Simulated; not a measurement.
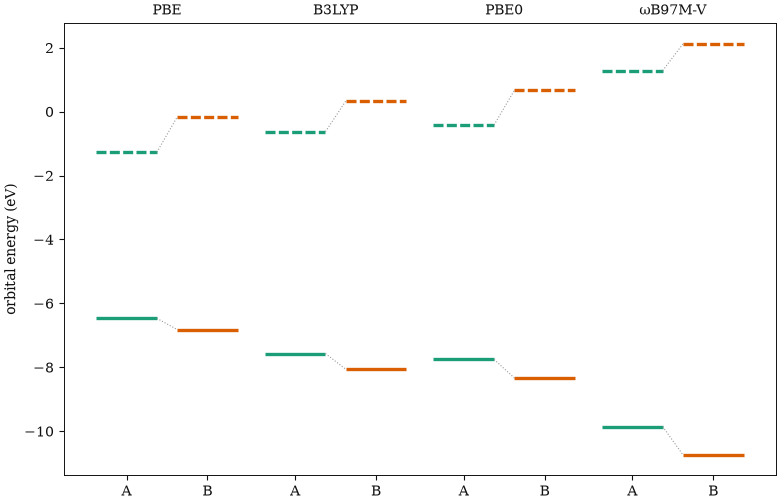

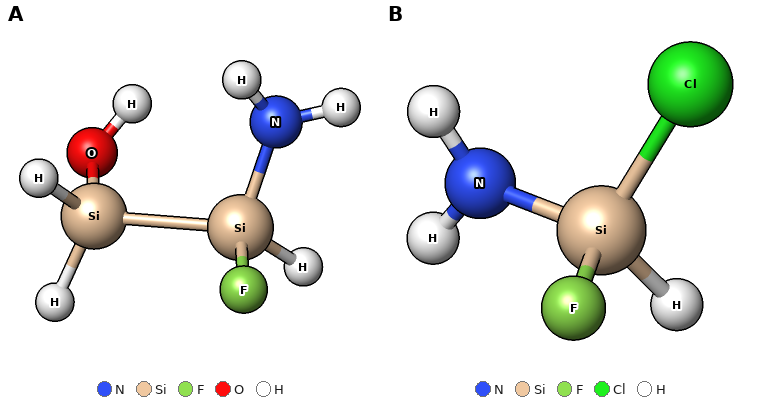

One change: A, Si₂NH₆OF (SMILES N[Si@@H](F)[SiH2]O), becomes B, SiNH₃ClF (SMILES N[Si@H](F)Cl). SiH₃O (bound through Si) on Si is replaced by Cl. HOMO (solid) and LUMO (dashed) computed in def2-TZVPP at PBE0-D4/def2-TZVP geometries, both minima by their frequencies, gas phase. Empty levels above zero depend strongly on the basis.

Q: What does the change do to HOMO and LUMO?

A: PBE: the HOMO falls by 0.35 eV, the LUMO rises by 1.10 eV, and the separation goes from 5.20 to 6.65 eV. B3LYP: the HOMO falls by 0.49 eV, the LUMO rises by 0.95 eV, and the separation goes from 6.94 to 8.39 eV. PBE0: the HOMO falls by 0.58 eV, the LUMO rises by 1.08 eV, and the separation goes from 7.34 to 9.00 eV. ωB97M-V: the HOMO falls by 0.88 eV, the LUMO rises by 0.84 eV, and the separation goes from 11.14 to 12.85 eV.

Q: Do the functionals agree on the effect?

A: They agree on the direction for both levels; the HOMO shift lies between −0.88 and −0.35 eV and the LUMO shift between 0.84 and 1.10 eV, while the separations themselves differ by up to 6.2 eV between functionals.

Caveats: one conformer of each flexible molecule.
